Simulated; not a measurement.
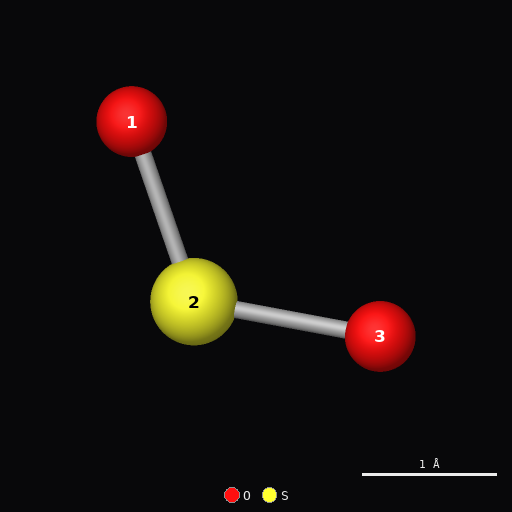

The view is orthographic, and the bar gives the scale. The geometry was computed by an optimisation with PBE0-D4/def2-TZVP. No frequency run is at hand to confirm it as a minimum.

Give an XYZ file in the frame of the picture: x to the right, y up, z towards the viewer, origin at the mean of the atomic positions.

```xyz
3
SO2
O   -0.78   0.99   0.00
S   -0.31  -0.36  -0.08
O    1.09  -0.62   0.09
```

Run time: the PBE0-D4/def2-TZVP relaxation behind this (3 atoms in its input) needed 1 s on 4 threads of AMD EPYC 9R45. The host was shared with other jobs. The program was a development build.
